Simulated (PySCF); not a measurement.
# C5H10BN2+: a tour of settings, part 2 of 2

PySCF 2.14.0. Atoms count from 0. Earlier steps stand in the parts before.

**5. Indirect couplings: PBE0/pcSseg-1**

The job: settings as JSON, then the geometry in Å.

```
{"job": {"kind": "j", "xc": "PBE0", "basis": "pcSseg-1"}, "charge": 1, "multiplicity": 1}
B      3.167954    -0.266950     0.482388
C      1.639697    -0.137136     0.254281
C      0.886704     1.028477     0.082511
N     -0.394021     0.709862    -0.093293
C     -1.513397     1.578946    -0.310468
N     -0.514390    -0.631611    -0.043820
C     -1.772675    -1.301573    -0.195235
C      0.690174    -1.159463     0.163601
H      3.630127    -1.326801     0.606084
H      3.814847     0.698471     0.521202
H      1.221924     2.047360     0.083422
H     -1.984770     1.371454    -1.272933
H     -2.256177     1.460995     0.480516
H     -1.165468     2.609498    -0.309200
H     -1.611624    -2.374320    -0.116574
H     -2.214270    -1.085934    -1.169832
H     -2.471601    -0.995873     0.585410
H      0.838206    -2.219085     0.240283
```

Method: PBE0/pcSseg-1 indirect spin-spin coupling, non-relativistic, gas phase.

Log:

```text
coarse grid: 14840 points
cycle   1  E = -330.0443281206  dE =  1.679e+00  |g| = 6.343e-01  |ddm| = 3.725e+00
cycle   2  E = -329.8357679938  dE =  2.086e-01  |g| = 1.183e+00  |ddm| = 1.467e+00
cycle   3  E = -330.1474361695  dE = -3.117e-01  |g| = 7.089e-02  |ddm| = 8.691e-01
cycle   4  E = -330.1480009760  dE = -5.648e-04  |g| = 5.935e-02  |ddm| = 1.146e-01
cycle   5  E = -330.1488342224  dE = -8.332e-04  |g| = 6.940e-03  |ddm| = 4.424e-02
cycle   6  E = -330.1488444522  dE = -1.023e-05  |g| = 2.498e-03  |ddm| = 6.564e-03
cycle   7  E = -330.1488458031  dE = -1.351e-06  |g| = 6.556e-04  |ddm| = 2.257e-03
final grid: 142952 points
cycle   8  E = -330.1915018757  dE = -5.255e-05  |g| = 7.454e-03  |ddm| = 3.517e-02
cycle   9  E = -330.1915016303  dE =  2.454e-07  |g| = 7.714e-03  |ddm| = 1.275e-02
cycle  10  E = -330.1915158342  dE = -1.420e-05  |g| = 1.979e-03  |ddm| = 6.892e-03
cycle  11  E = -330.1915167215  dE = -8.873e-07  |g| = 3.450e-04  |ddm| = 1.670e-03
cycle  12  E = -330.1915167458  dE = -2.426e-08  |g| = 7.174e-05  |ddm| = 2.534e-04
cycle  13  E = -330.1915167470  dE = -1.226e-09  |g| = 2.369e-05  |ddm| = 6.904e-05
cycle  14  E = -330.1915167472  dE = -1.219e-10  |g| = 7.329e-06  |ddm| = 2.182e-05
converged SCF energy = -330.1915167472

Indirect spin-spin couplings (Hz)
  i      j    bonds     total        FC       PSO       DSO        SD
  0 B    1 C    1     74.734    76.033    -1.858     0.236     0.323
  0 B    2 C    2      4.634     4.037     0.313    -0.020     0.304
  0 B    3 N    3     -1.853    -1.694    -0.149     0.036    -0.046
  0 B    5 N    3     -1.853    -1.695    -0.149     0.036    -0.046
  0 B    7 C    2      4.621     4.025     0.312    -0.020     0.303
  0 B    8 H    1    139.024   139.573    -1.527     0.378     0.600
  0 B    9 H    1    139.003   139.551    -1.527     0.377     0.601
  0 B   10 H    3      1.319     1.414     0.027    -0.116    -0.006
  0 B   17 H    3      1.324     1.419     0.026    -0.115    -0.006
  1 C    2 C    1     67.365    73.635    -6.551     0.282         -
  1 C    3 N    2      0.656     0.420     0.190    -0.011     0.056
  1 C    4 C    3      1.742     1.875    -0.033    -0.100         -
  1 C    5 N    2      0.651     0.415     0.190    -0.011     0.056
  1 C    6 C    3      1.744     1.878    -0.033    -0.100         -
  1 C    7 C    1     67.339    73.610    -6.553     0.282         -
  1 C    8 H    2      1.796     2.187    -0.379    -0.012         -
  1 C    9 H    2      1.776     2.167    -0.379    -0.012         -
  1 C   10 H    2      3.491     4.433    -0.581    -0.361         -
  1 C   11 H    4     -0.880    -0.765     0.228    -0.343         -
  1 C   12 H    4     -0.874    -0.758     0.230    -0.345         -
  1 C   13 H    4     -0.196    -0.101     0.200    -0.295         -
  1 C   14 H    4     -0.194    -0.100     0.200    -0.295         -
  1 C   15 H    4     -0.872    -0.757     0.230    -0.345         -
  1 C   16 H    4     -0.883    -0.768     0.229    -0.344         -
  1 C   17 H    2      3.500     4.442    -0.581    -0.362         -
  2 C    3 N    1    -27.478   -31.228     4.782    -0.135    -0.897
  2 C    4 C    2      1.270     1.746    -0.422    -0.054         -
  2 C    5 N    2     -5.570    -4.912     0.367    -0.005    -1.020
  2 C    6 C    3      0.356     0.511    -0.038    -0.117         -
  2 C    7 C    2     -5.504    -5.203    -0.325     0.025         -
  2 C    8 H    3      7.393     7.409     0.274    -0.290         -
  2 C    9 H    3      3.267     3.302    -0.128     0.093         -
  2 C   10 H    1    190.850   190.185    -0.361     1.025         -
  2 C   11 H    3      4.277     4.411     0.251    -0.385         -
  2 C   12 H    3      4.312     4.447     0.253    -0.388         -
  2 C   13 H    3      2.444     2.713    -0.377     0.107         -
  2 C   15 H    4      1.471     1.577     0.255    -0.360         -
  2 C   16 H    4      1.481     1.587     0.254    -0.359         -
  2 C   17 H    3      5.916     6.182     0.318    -0.585         -
  3 N    4 C    1    -19.323   -19.001     0.317    -0.122    -0.517
  3 N    5 N    1      2.877     4.551    -1.664     0.066    -0.076
  3 N    6 C    2     -0.994    -1.194     0.215     0.005    -0.019
  3 N    7 C    2     -5.572    -4.914     0.367    -0.005    -1.020
  3 N    8 H    4     -0.386    -0.415    -0.092     0.106     0.014
  3 N   10 H    2     -3.828    -4.567     0.619     0.090     0.030
  3 N   11 H    2      2.983     3.018    -0.015    -0.013    -0.007
  3 N   12 H    2      2.956     2.992    -0.014    -0.013    -0.008
  3 N   13 H    2     -0.168    -0.064    -0.049    -0.022    -0.033
  3 N   14 H    3     -4.402    -4.466    -0.107     0.198    -0.027
  3 N   15 H    3     -0.120    -0.142     0.033    -0.008    -0.002
  3 N   16 H    3     -0.127    -0.149     0.033    -0.009    -0.003
  3 N   17 H    3     -3.018    -3.038    -0.142     0.241    -0.079
  4 C    5 N    2     -0.995    -1.196     0.215     0.005    -0.019
  4 C    6 C    3      1.087     1.068     0.002     0.017         -
  4 C    7 C    3      0.356     0.510    -0.038    -0.117         -
  4 C    8 H    5      0.239     0.276     0.200    -0.237         -
  4 C   10 H    3      1.594     1.673    -0.016    -0.063         -
  4 C   11 H    1    150.705   149.343     0.603     0.758         -
  4 C   12 H    1    150.669   149.308     0.603     0.758         -
  4 C   13 H    1    151.948   150.675     0.538     0.734         -
  4 C   14 H    4      0.515     0.564     0.328    -0.377         -
  4 C   15 H    4      0.299     0.275    -0.127     0.151         -
  4 C   16 H    4      0.298     0.274    -0.125     0.149         -
  4 C   17 H    4      0.585     0.685     0.349    -0.449         -
  5 N    6 C    1    -19.335   -19.014     0.317    -0.122    -0.517
  5 N    7 C    1    -27.465   -31.217     4.782    -0.135    -0.896
  5 N    9 H    4     -0.388    -0.417    -0.092     0.106     0.014
  5 N   10 H    3     -3.021    -3.040    -0.143     0.241    -0.079
  5 N   11 H    3     -0.130    -0.152     0.033    -0.009    -0.002
  5 N   12 H    3     -0.122    -0.144     0.033    -0.008    -0.003
  5 N   13 H    3     -4.405    -4.468    -0.107     0.197    -0.027
  5 N   14 H    2     -0.162    -0.058    -0.049    -0.023    -0.033
  5 N   15 H    2      2.958     2.994    -0.015    -0.013    -0.008
  5 N   16 H    2      2.981     3.016    -0.015    -0.013    -0.007
  5 N   17 H    2     -3.824    -4.564     0.620     0.090     0.030
  6 C    7 C    2      1.275     1.751    -0.421    -0.054         -
  6 C    9 H    5      0.238     0.275     0.200    -0.237         -
  6 C   10 H    4      0.586     0.686     0.349    -0.449         -
  6 C   11 H    4      0.296     0.273    -0.125     0.149         -
  6 C   12 H    4      0.298     0.274    -0.128     0.152         -
  6 C   13 H    4      0.514     0.563     0.328    -0.377         -
  6 C   14 H    1    151.879   150.605     0.539     0.735         -
  6 C   15 H    1    150.729   149.368     0.602     0.758         -
  6 C   16 H    1    150.656   149.294     0.604     0.758         -
  6 C   17 H    3      1.600     1.678    -0.016    -0.062         -
  7 C    8 H    3      3.286     3.321    -0.128     0.093         -
  7 C    9 H    3      7.396     7.412     0.274    -0.290         -
  7 C   10 H    3      5.917     6.184     0.318    -0.585         -
  7 C   11 H    4      1.479     1.585     0.254    -0.359         -
  7 C   12 H    4      1.466     1.572     0.255    -0.361         -
  7 C   14 H    3      2.456     2.726    -0.379     0.109         -
  7 C   15 H    3      4.299     4.434     0.253    -0.387         -
  7 C   16 H    3      4.291     4.425     0.251    -0.386         -
  7 C   17 H    1    190.854   190.189    -0.361     1.026         -
  8 H    9 H    2     -3.596    -3.057     1.783    -2.322         -
  8 H   10 H    4     -0.241    -0.005     0.973    -1.209         -
  8 H   11 H    6     -0.177    -0.030     0.664    -0.810         -
  8 H   12 H    6     -0.177    -0.030     0.667    -0.813         -
  8 H   15 H    6     -0.172    -0.047     0.604    -0.729         -
  8 H   16 H    6     -0.174    -0.049     0.604    -0.729         -
  9 H   11 H    6     -0.173    -0.049     0.601    -0.726         -
  9 H   12 H    6     -0.173    -0.048     0.607    -0.733         -
  9 H   15 H    6     -0.173    -0.027     0.665    -0.811         -
  9 H   16 H    6     -0.180    -0.033     0.666    -0.813         -
  9 H   17 H    4     -0.238    -0.002     0.973    -1.209         -
 10 H   11 H    4     -1.373    -1.161     1.010    -1.221         -
 10 H   12 H    4     -1.364    -1.153     1.013    -1.224         -
 10 H   14 H    5      0.656     0.931     1.391    -1.666         -
 10 H   15 H    5     -1.108    -0.884     1.135    -1.358         -
 10 H   16 H    5     -1.113    -0.890     1.131    -1.354         -
 11 H   12 H    2    -14.534   -14.379     2.262    -2.417         -
 11 H   13 H    2    -15.778   -15.565     2.257    -2.470         -
 11 H   15 H    5     -0.260    -0.575    -1.764     2.079         -
 11 H   16 H    5     -0.160    -0.132    -0.134     0.106         -
 11 H   17 H    5     -1.112    -0.889     1.131    -1.354         -
 12 H   13 H    2    -15.785   -15.571     2.257    -2.470         -
 12 H   16 H    5     -0.258    -0.574    -1.768     2.084         -
 12 H   17 H    5     -1.106    -0.882     1.134    -1.357         -
 13 H   14 H    5     -0.232     0.026     1.473    -1.731         -
 13 H   17 H    5      0.657     0.932     1.391    -1.666         -
 14 H   15 H    2    -15.781   -15.568     2.258    -2.471         -
 14 H   16 H    2    -15.783   -15.570     2.257    -2.470         -
 15 H   16 H    2    -14.546   -14.391     2.261    -2.416         -
 15 H   17 H    4     -1.365    -1.153     1.012    -1.224         -
 16 H   17 H    4     -1.372    -1.161     1.009    -1.220         -
```

Run time: 32 s. Hardware: 1 thread of Intel Xeon 6975P-C, shared host; peak memory 0.86 GiB.

This basis has no tight s functions, so the Fermi-contact terms are rough.

Beyond four bonds or across contacts, the largest of 1 Hz or more: H10–H16 -1.1 Hz, H11–H17 -1.1 Hz, H10–H15 -1.1 Hz, H12–H17 -1.1 Hz.

A choice of the couplings up to four bonds, sorted by the number of bonds, with means over like pairs; isotopes 11B, 13C, 1H, 15N:

```tsv
pair	bonds	J (Hz)	Fermi contact (Hz)	dihedral (°)
C2–H10	1	190.9	190.2	–
C4–H11	1	151.1	149.8	–
B0–H8	1	139.0	139.6	–
B0–C1	1	74.7	76.0	–
C1–C2	1	67.4	73.6	–
C2–N3	1	-27.5	-31.2	–
N3–C4	1	-19.3	-19.0	–
N3–N5	1	2.9	4.6	–
H11–H12	2	-15.4	-15.2	–
C2–N5	2	-5.6	-4.9	–
C2–C7	2	-5.5	-5.2	–
B0–C2	2	4.6	4.0	–
N3–H10	2	-3.8	-4.6	–
H8–H9	2	-3.6	-3.1	–
C1–H10	2	3.5	4.4	–
N3–H11	2	1.9	2.0	–
C1–H8	2	1.8	2.2	–
C2–H17	3	5.9	6.2	-180
C2–H8	3	5.3	5.4	–
C2–H11	3	3.7	3.9	–
N3–H17	3	-3.0	-3.0	180
B0–N3	3	-1.9	-1.7	180
C1–C4	3	1.7	1.9	-180
C4–H10	3	1.6	1.7	0
N3–H14	3	-1.6	-1.6	–
B0–H10	3	1.3	1.4	0
```

Means hide unlike values in this fixed geometry: C2–H8 from 3.3 to 7.4 Hz; N3–H14 from -4.4 to -0.1 Hz. They hold only if the pairs exchange fast.

The spin-dipole term was solved for some atoms only; pairs without it lack that part.

Quadrupole couplings from the field gradients of the same density:

```tsv
atom	isotope	eQq/h (MHz)	η
B0	11B	5.997	0.19
N3	14N	-3.664	0.97
N5	14N	-3.663	0.97
```

Shifts (PBE0/pcSseg-1, unscaled) and these couplings together give the proton spectrum at 300 MHz below. Couplings to quadrupolar nuclei are left out.

1H NMR δ 8.51 (s, 2H), 7.51 (br, 2H), 4.31 (s, 6H).

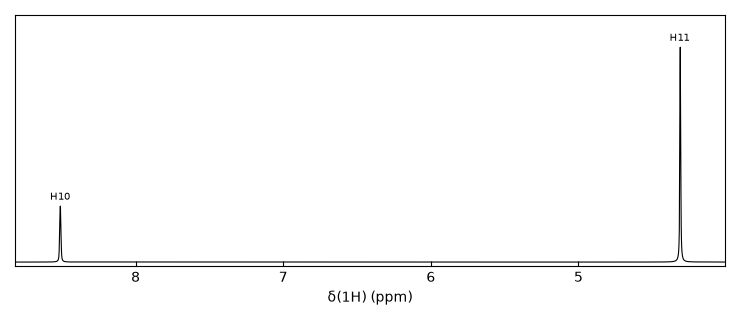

Simulated proton spectrum at 300 MHz, by exact diagonalisation of each spin system; lines 1.2 Hz wide, exchangeable protons uncoupled, protons on B, Al or Ga left out.

**6. Shielding tensors: PBE0/6-31G in cyclohexane**

The job, as its differences from that of step 5:

```diff
@@ -1,2 +1,2 @@
-{"job": {"kind": "j", "xc": "PBE0", "basis": "pcSseg-1"}, "charge": 1, "multiplicity": 1}
+{"job": {"kind": "nmr", "xc": "PBE0", "basis": "6-31G", "solvent": "cyclohexane", "pop": false, "scf": {"level_shift": 0.3}}, "charge": 1, "multiplicity": 1}
 B      3.167954    -0.266950     0.482388
```

Method: GIAO PBE0/6-31G NMR shielding, non-relativistic, IEF-PCM cyclohexane.

Log:

```text
final grid: 142952 points
cycle   1  E = -330.0760348563  dE =  1.721e+00  |g| = 5.973e-01  |ddm| = 3.967e+00
cycle   2  E = -330.1351282996  dE = -5.909e-02  |g| = 4.663e-01  |ddm| = 1.284e+00
cycle   3  E = -330.1793054229  dE = -4.418e-02  |g| = 1.056e-01  |ddm| = 3.588e-01
cycle   4  E = -330.1821952771  dE = -2.890e-03  |g| = 3.222e-02  |ddm| = 1.592e-01
cycle   5  E = -330.1824786610  dE = -2.834e-04  |g| = 5.315e-03  |ddm| = 4.822e-02
cycle   6  E = -330.1824955572  dE = -1.690e-05  |g| = 2.654e-03  |ddm| = 1.286e-02
cycle   7  E = -330.1824995460  dE = -3.989e-06  |g| = 9.981e-04  |ddm| = 5.088e-03
cycle   8  E = -330.1825004763  dE = -9.303e-07  |g| = 4.363e-04  |ddm| = 2.536e-03
cycle   9  E = -330.1825007110  dE = -2.346e-07  |g| = 2.404e-04  |ddm| = 1.163e-03
cycle  10  E = -330.1825007763  dE = -6.534e-08  |g| = 1.388e-04  |ddm| = 5.574e-04
cycle  11  E = -330.1825007957  dE = -1.936e-08  |g| = 7.209e-05  |ddm| = 2.602e-04
cycle  12  E = -330.1825008008  dE = -5.080e-09  |g| = 4.107e-05  |ddm| = 1.447e-04
cycle  13  E = -330.1825008022  dE = -1.449e-09  |g| = 2.361e-05  |ddm| = 6.727e-05
cycle  14  E = -330.1825008026  dE = -4.266e-10  |g| = 1.277e-05  |ddm| = 3.437e-05
level shift removed, Fock matrix diagonalised once more
converged SCF energy = -330.1825008026

GIAO shielding tensors (ppm)
atom      isotropic    diamagn.    paramagn.     s11        s22        s33       span
  0 B       48.336     196.554    -148.218    -10.829     11.952    143.887    154.716
  1 C       75.940     255.291    -179.351      9.601     38.493    179.727    170.126
  2 C       56.277     259.948    -203.671     -7.918     40.868    135.881    143.799
  3 N       70.452     337.449    -266.997    -14.436     81.617    144.175    158.611
  4 C      166.777     244.016     -77.239    146.071    151.687    202.573     56.502
  5 N       70.435     337.453    -267.018    -14.463     81.655    144.113    158.576
  6 C      166.791     244.012     -77.221    146.066    151.718    202.590     56.524
  7 C       56.247     259.950    -203.703     -7.990     40.919    135.813    143.803
  8 H       24.769      29.353      -4.585     19.362     27.372     27.572      8.210
  9 H       24.771      29.354      -4.584     19.366     27.376     27.570      8.204
 10 H       24.482      30.076      -5.593     21.729     24.598     27.121      5.392
 11 H       28.616      28.925      -0.309     23.686     26.876     35.286     11.599
 12 H       28.614      28.929      -0.316     23.678     26.902     35.261     11.583
 13 H       28.356      28.527      -0.171     22.848     27.535     34.686     11.838
 14 H       28.358      28.535      -0.177     22.841     27.544     34.687     11.846
 15 H       28.618      28.929      -0.311     23.688     26.896     35.270     11.583
 16 H       28.616      28.928      -0.312     23.686     26.878     35.284     11.598
 17 H       24.482      30.088      -5.606     21.728     24.595     27.123      5.395
```

It took 9.5 s on 1 thread of Intel Xeon 6975P-C, shared host; peak memory 0.76 GiB.

This run: σ C2 56.3, C1 75.9, C4 166.8, B0 48.3, H10 24.48, H8 24.77 ppm (means over like atoms).

**7. Run by run: NMR shifts**

Isotropic shieldings (ppm) of some atoms, chosen among heavy atoms and hydrogens apart, means over like atoms, with basis size and wall time:

```tsv
run	C2	C1	C4	H10	H11	B0	N3	functions	time
PBE0/pcSseg-1	31.1	54.2	150.9	23.20	27.40	29.1	44.8	186	24 s
PBE0/pcSseg-1 in dichloromethane	30.7	56.0	150.7	23.03	27.30	31.6	37.8	186	18 s
PBE0/6-31G in cyclohexane	56.3	75.9	166.8	24.48	28.53	48.3	70.4	92	9.5 s
```

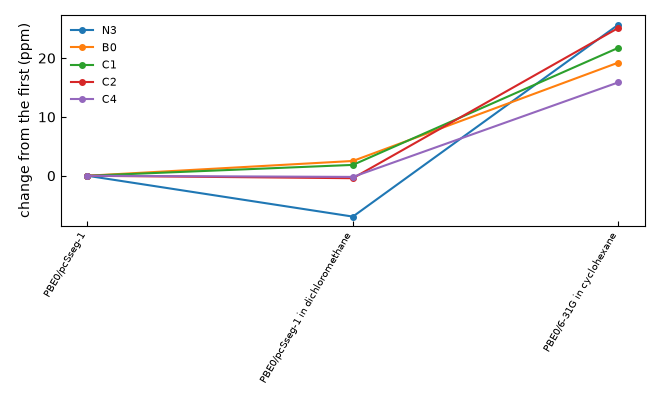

How five of the tabulated atoms move from run to run.

**8. Outcome**

This closing draws on all 2 parts.

```
                                                               quantity                                            value
13C shifts against TMS (PBE0/pcSseg-1, means over atoms taken as alike)                           155.8, 132.7, 36.0 ppm
 1H shifts against TMS (PBE0/pcSseg-1, means over atoms taken as alike)                             8.51, 7.51, 4.31 ppm
                            11B shifts against BF3·OEt2 (PBE0/pcSseg-1)                                         71.0 ppm
15N shifts against NH3 (PBE0/pcSseg-1, means over atoms taken as alike)                                        223.0 ppm
                                        lowest singlet (PBE0/def2-SVPD)                      5.66 eV (219 nm), f = 0.000
                               brightest single state of those computed                      state 7, 7.15 eV, f = 0.484
                                                         lowest triplet                                          4.65 eV
                          largest coupling of the table (PBE0/pcSseg-1)  1J(C,H) C2–H10, 190.9 Hz (mean over like pairs)
range of the shielding of N3 (with its like atoms) (PBE0/pcSseg-1 runs)                                 37.8 to 44.8 ppm
```

Single values in the summary come from the first sound run of each kind (PBE0/pcSseg-1; PBE0/def2-SVPD; PBE0/pcSseg-1), which need not be the best level. NICS(1)zz of -27 ppm above the planar ring from C1 marks a diatropic (aromatic) ring current. By nearest atom (PBE0/pcSseg-1), the HOMO sits on C1 40 %; C2, C7 about 11 % each and the LUMO on B0 42 %; C1, C2, C7 about 10 % each. The lowest singlet, at 5.66 eV, is HOMO−2→LUMO 0.99 and is dark; of the 12 states computed, the strongest absorption comes from state 7 at 7.15 eV. The lowest triplet lies 1.01 eV below the lowest singlet (triplets in Tamm-Dancoff, singlets in full TDDFT). In the run at PBE0/pcSseg-1, the largest coupling of the table is C2–H10 (mean over like pairs), 190.9 Hz, of which the Fermi-contact term gives 190.2 Hz. At one level, PBE0/pcSseg-1: Across the 2 runs the shielding of N3 (with its like atoms) moves most, between 37.8 (PBE0/pcSseg-1 in dichloromethane) and 44.8 ppm (PBE0/pcSseg-1). Couplings from bases without tight functions are rough.
